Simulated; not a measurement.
Run report: Rb, atomic calculation

System: the neutral rubidium atom in the configuration [Kr] 6d1.
Method: scalar-relativistic Kohn-Sham, SCAN, spin-unpolarised, spherical densities, finite nucleus (the in-house radial solver).

**The input**
```
Z 37
configuration [Kr] 6d1
relativity scalar-relativistic
functional scan,scan
spin unpolarised
nucleus finite rms 4.2036 fm
c 137.035999084
```

Energies in input and log are in hartree, lengths in bohr (the nuclear radius in fm).

Hardware: 1 CPU thread, shared host.

**Log**
```
1s      1   2.0000        -554.00351069
2s      1   2.0000         -74.55394581
2p      1   6.0000         -66.00929602
3s      1   2.0000         -11.37051210
3p      1   6.0000          -8.59714774
3d      1  10.0000          -4.03818079
4s      1   2.0000          -1.37105009
4p      1   6.0000          -0.76153081
6d      1   1.0000          -0.01514757
Etot -2981.81212124669
Ekin 3053.938391544788
Encl -7180.129588220032
Eh 1245.6721416564462
Exc -101.29306622789164
err 3.044300758931264e-06
it 19
```

**Orbitals**

| orbital | occupation | energy (eV) | ⟨r⟩ (bohr) | outer maximum (bohr) |
| --- | --- | --- | --- | --- |
| 1s | 2 | −15075.2 | 0.04030 | 0.0263 |
| 2s | 2 | −2028.7 | 0.1777 | 0.149 |
| 2p | 6 | −1796.2 | 0.1551 | 0.120 |
| 3s | 2 | −309.407 | 0.5093 | 0.450 |
| 3p | 6 | −233.940 | 0.5180 | 0.446 |
| 3d | 10 | −109.884 | 0.5252 | 0.394 |
| 4s | 2 | −37.308 | 1.460 | 1.26 |
| 4p | 6 | −20.722 | 1.709 | 1.42 |
| 6d | 1 | −0.412 | 27.04 | 29.2 |

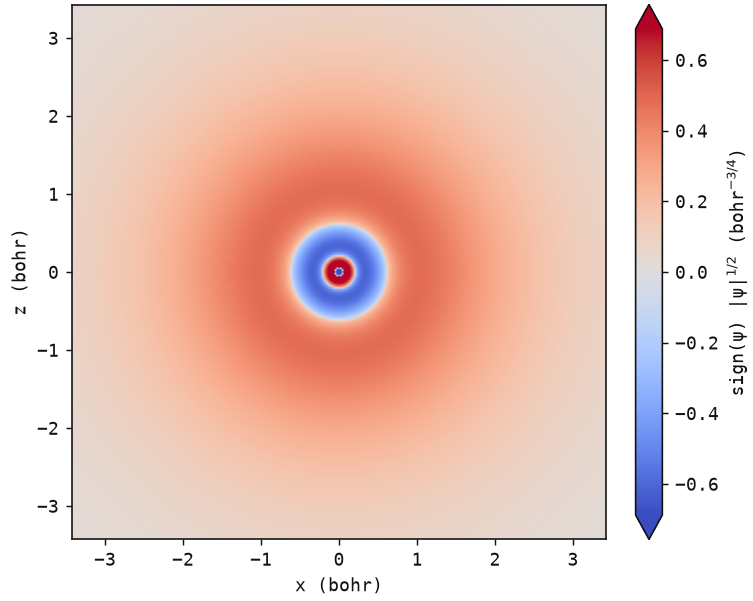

Fig. 1: One occupied orbital is shown. In the xz plane through the nucleus, the colour gives the signed square root of ψ. The radial function comes from the spherical calculation and is multiplied by a real spherical harmonic; the overall sign is chosen so that the largest lobe of P(r) is positive; at the scalar-relativistic level it is the large component. It is 4s. It has no angular node and 3 radial nodes, at r = 0.0514, 0.209 and 0.617 bohr; only the outer 2 can be made out at this scale. The outermost maximum of P² lies at 1.26 bohr, ⟨r⟩ = 1.46 bohr, 90 % of the charge lies within 2.16 bohr, and the eigenvalue is −37.3 eV, with 2 electrons in the shell.

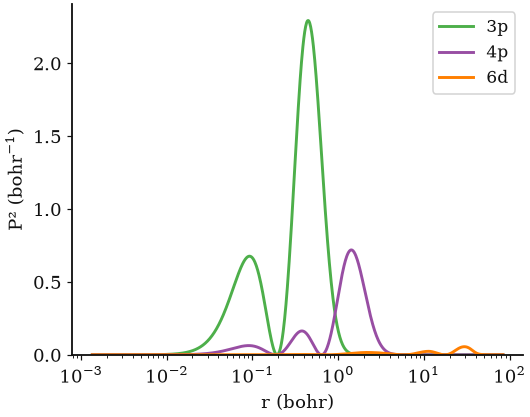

Fig. 2: The radial probability densities P² of 3p, 4p and 6d. 3p: outer maximum at 0.446 bohr, ⟨r⟩ = 0.518 bohr, 1 node, eigenvalue −233.9 eV; 4p: outer maximum at 1.42 bohr, ⟨r⟩ = 1.71 bohr, 2 nodes, eigenvalue −20.7 eV; 6d: outer maximum at 29.2 bohr, ⟨r⟩ = 27.0 bohr, 3 nodes, eigenvalue −0.412 eV.

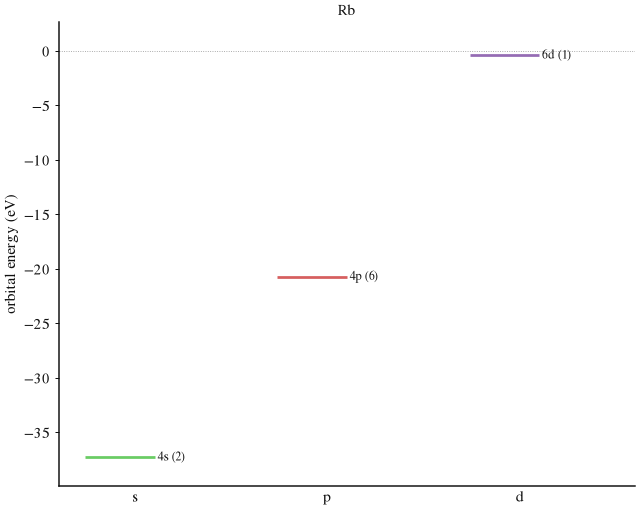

Fig. 3: The outer levels are drawn by angular momentum (occupations in brackets). The highest occupied level is 6d at −0.412 eV. From the top down the occupied levels run 6d (−0.412 eV), 4p (−20.7 eV), 4s (−37.3 eV).

**Summary**

- outcome: converged
- total energy: −2981.8121 hartree
- kinetic energy: 3053.9384 hartree
- electron–nucleus energy: −7180.1296 hartree
- Hartree energy: 1245.6721 hartree
- exchange–correlation energy: −101.293066 hartree
- radius at density 0.001 e/bohr³: 3.64 bohr
- SCF iterations: 19

**Notes**

This is an excited configuration.

Timing: the run behind this took 0.18 s (wall time) on one thread (processor not recorded).
